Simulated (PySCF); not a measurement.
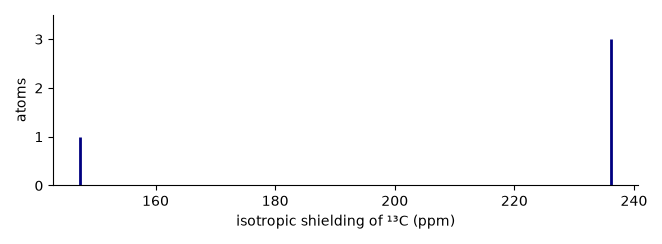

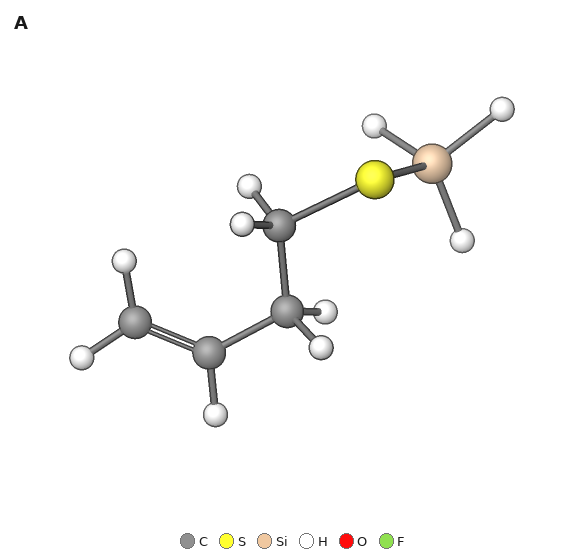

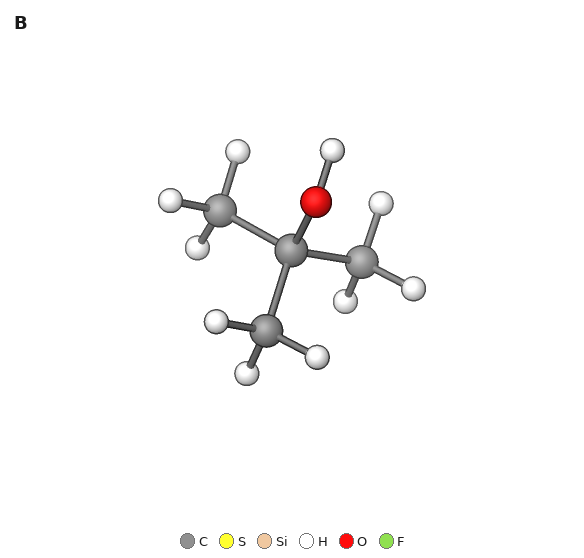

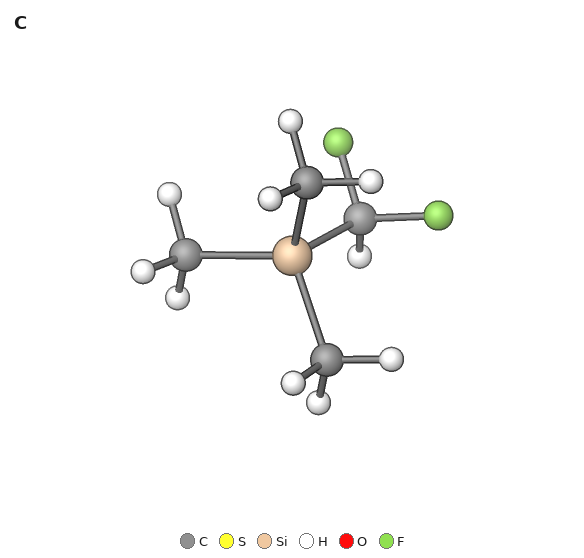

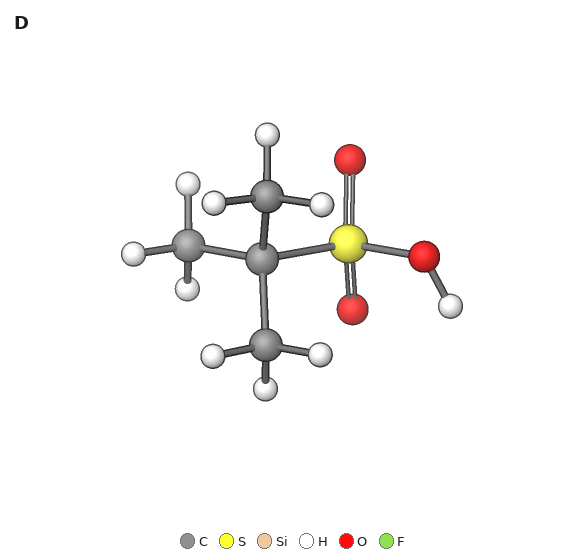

The sticks are computed shieldings of one of the molecules, for one fixed geometry (PBE0-D3(BJ)/def2-SVP) with near-equal lines merged to their mean. Low shielding means a high chemical shift. Method: GIAO PBE0/STO-3G NMR shielding, non-relativistic, gas phase (PySCF 2.14.0).

Question: Which molecule gives this pattern?

Answer: C, `C[Si](C)(C)C(F)F`. Its 4 C atoms give lines at 147.3, 236.2 (3 atoms) ppm.

Run times: 4 timed runs behind this (PBE0/STO-3G NMR shielding; inputs of 15 to 18 atoms) needed 4.4 to 5.3 s of wall time each, on one thread (processor not recorded).
